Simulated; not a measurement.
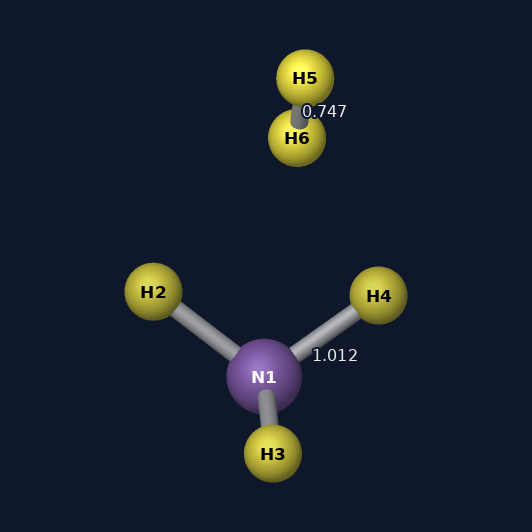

Bond lengths are marked in Å; every bond is drawn as one stick. Computed geometry: PBE0-D4/def2-TZVP optimisation. No frequency run is at hand to confirm it as a minimum.

Assign a bond order to each marked bond.

N1–H4 single; H5–H6 single.

Give the structure as SMILES.

N.[H][H]

Timing: the PBE0-D4/def2-TZVP relaxation behind this (6 atoms in its input) took 2.3 s of wall time on 2 threads of Arm Neoverse V2. The host was shared, so the time is rough. The program was a development build.
